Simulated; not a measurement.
# States layer by layer in B/Ir(110)

The density of states of B/Ir(110), projected onto the atoms of each layer (PBE, 4 × 6 k-points in the plane). Symbols along the top name the layers, the dashed line is the Fermi level. The brightest or darkest 1 % of values share one colour.

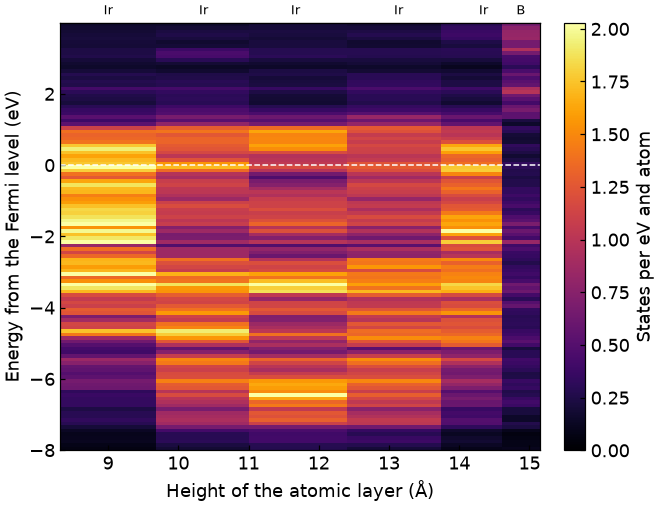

Within 1 eV of the Fermi level the Ir layer at 9.0 Å has the most states, 1.62 per eV and atom, and the B layer at 14.9 Å (one atom a cell, where full layers have four) the fewest, 0.27. There is one B atom to 41.7 Å² of surface. B sits on the upper face alone. The lower face is bare. Spin–orbit coupling is left out.

Values given without a source come from calculations.

Measured cost: 12 min on 4 threads of Arm Neoverse V1, shared host (relaxation of atoms and DOS, PBE, BIr20, 21 atoms, k-mesh 4×6×1, cutoff 420 eV).
